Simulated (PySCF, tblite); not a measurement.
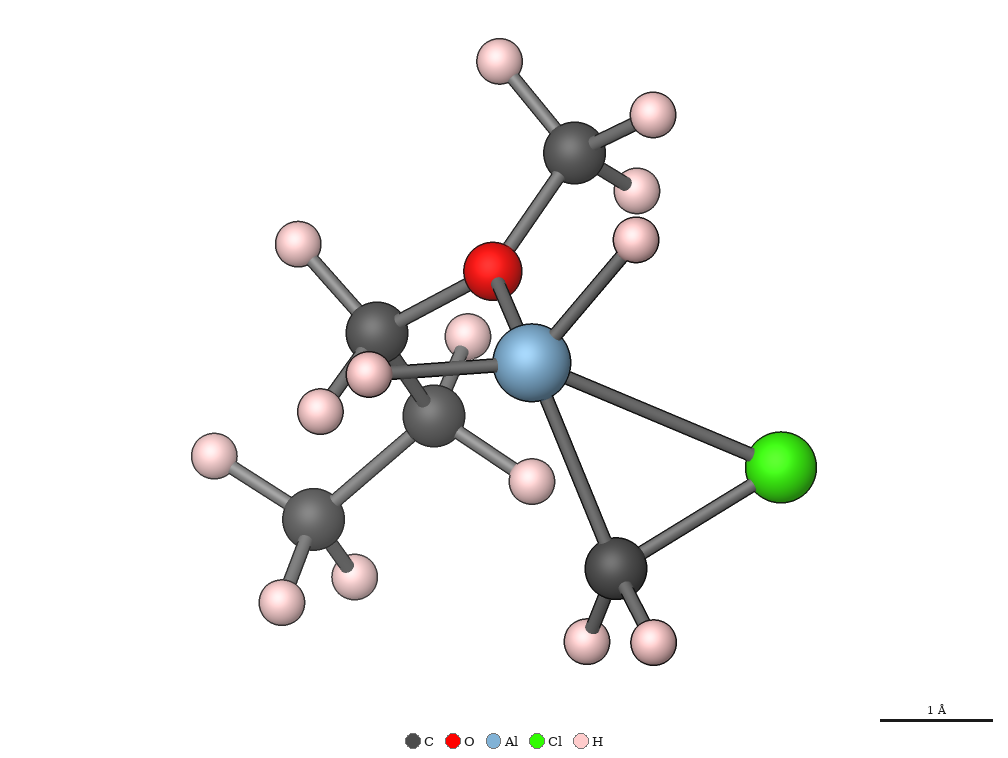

Every bond is drawn as one stick, whatever its order.

The computed structure is the end point of a GFN2-xTB optimisation. A GFN2-xTB frequency run at this geometry shows a minimum.

Count the atoms of each element.

C₅H₁₄AlClO, 22 atoms: 5 carbon, 14 hydrogen, 1 aluminium, 1 chlorine and 1 oxygen.

Which point group does it belong to?

C1.

How many bonds of each kind are drawn?

12 C–H, 2 C–O, 2 Al–H, 2 C–C, 1 Al–Cl, 1 C–Al, 1 C–Cl, 1 Al–O. Sticks follow a distance rule.

The parts below concern this one geometry. Atoms keep their numbers from picture to picture.

Geometry

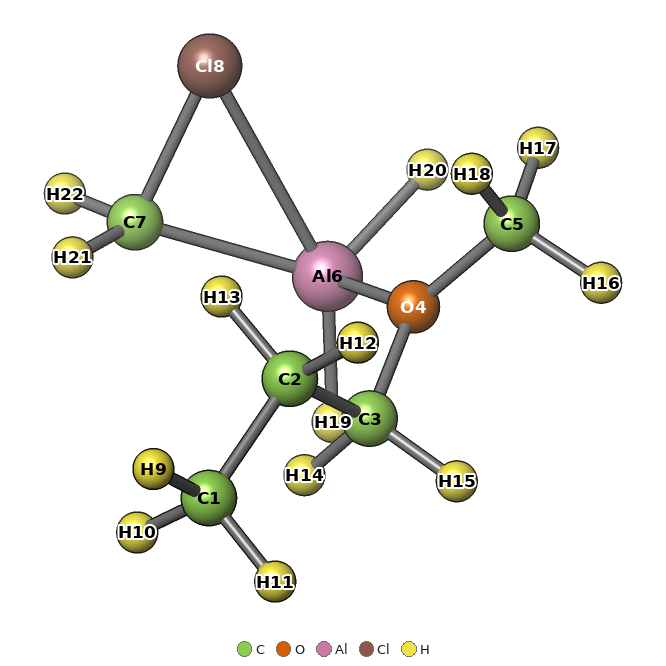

Atoms carry their numbers in the input. A GFN2-xTB frequency run at this geometry shows a minimum.

Describe the coordination of atom 1.

C1 has 4 neighbours (C2 at 1.52, H9 at 1.09, H10 at 1.09, H11 at 1.09 Å); the arrangement is tetrahedral.

How are the neighbours of atom 4 arranged?

O4 has 3 neighbours (C3 at 1.42, C5 at 1.41, Al6 at 1.89 Å); the arrangement is trigonal planar.

How are the neighbours of atom 3 arranged?

C3 has 4 neighbours (C2 at 1.53, O4 at 1.42, H14 at 1.10, H15 at 1.10 Å); the arrangement is tetrahedral.

How are the neighbours of atom 2 arranged?

C2 has 4 neighbours (C1 at 1.52, C3 at 1.53, H12 at 1.09, H13 at 1.09 Å); the arrangement is tetrahedral.

Which bond is the longest?

Al6–Cl8, 2.620 Å.

What is the dihedral angle O4–Al6–Cl8–C7?

113° in size, that is anticlinal.

Electronic properties

A GFN2-xTB frequency run at this geometry shows a minimum. Properties computed with PBE0/pcSseg-1, gas phase (PySCF 2.14.0).

What is the HOMO energy (Kohn–Sham orbital)?

−6.39 eV.

Estimate the HOMO–LUMO gap.

7.04 eV.

Estimate the dipole moment.

5.32 D.

NMR shielding

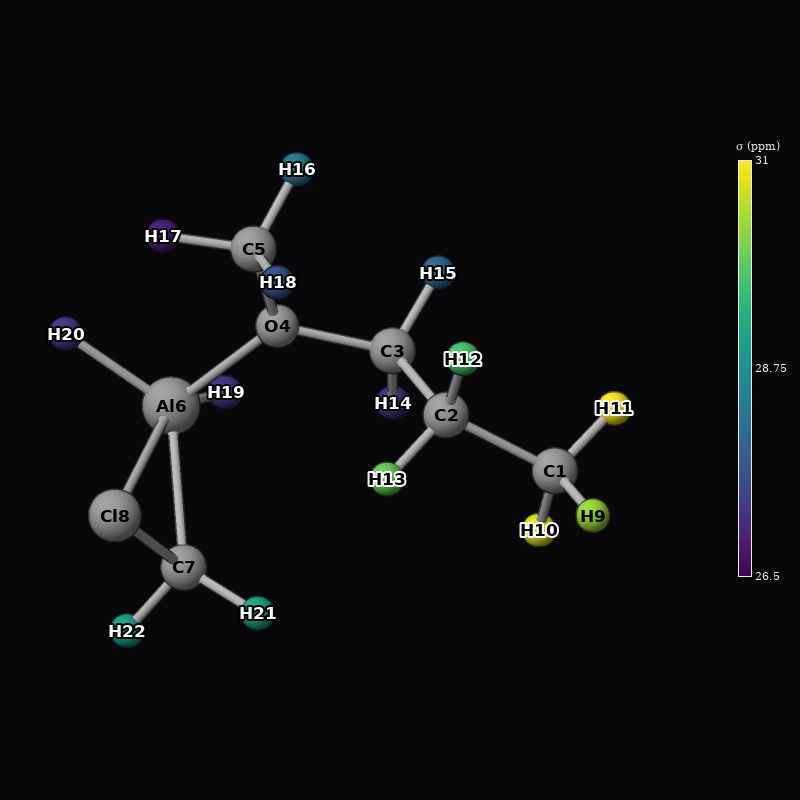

Atoms are coloured by their isotropic NMR shieldings (H only, the others grey). A GFN2-xTB frequency run at this geometry shows a minimum. Method: GIAO PBE0/pcSseg-1 NMR shielding, non-relativistic, gas phase (PySCF 2.14.0).

Which H atom is the most shielded (lowest chemical shift)?

H11 (30.97 ppm).

Which H atom is the least shielded (highest chemical shift)?

H17 (26.95 ppm).

How wide is the range of H shifts?

4.02 ppm.

Give the isotropic NMR shieldings of the H atoms atom by atom.

```
atom  σ (ppm)
  H9    30.34
 H10    30.77
 H11    30.97
 H12    29.73
 H13    29.98
 H14    27.16
 H15    28.02
 H16    28.40
 H17    26.95
 H18    27.69
 H19    27.22
 H20    27.31
 H21    29.15
 H22    29.06
```

Charges

The questions are on IAO charges. A GFN2-xTB frequency run at this geometry shows a minimum. Properties computed with PBE0/pcSseg-1, gas phase (PySCF 2.14.0).

Which atom carries the highest charge (most positive or least negative)?

Al6 (0.66 e).

And the lowest?

C7 (−0.61 e).

Give the IAO charges atom by atom.

```csv
atom,value (e)
C1,−0.42
C2,−0.26
C3,−0.05
O4,−0.32
C5,−0.21
Al6,0.66
C7,−0.61
Cl8,−0.10
H9,0.15
H10,0.14
H11,0.14
H12,0.13
H13,0.15
H14,0.16
H15,0.14
H16,0.15
H17,0.18
H18,0.15
H19,−0.27
H20,−0.24
H21,0.15
H22,0.16
```

The geometry is semi-empirical. Around Al such bond lengths and angles can be off by a tenth of an ångström or more and by several degrees, and values that hang on the shape move with them.

Wall time with 22 atoms in the input: PBE0/pcSseg-1 NMR shielding in PySCF, 68 s, on one thread of Arm Neoverse V1. The hosts were shared with other jobs.
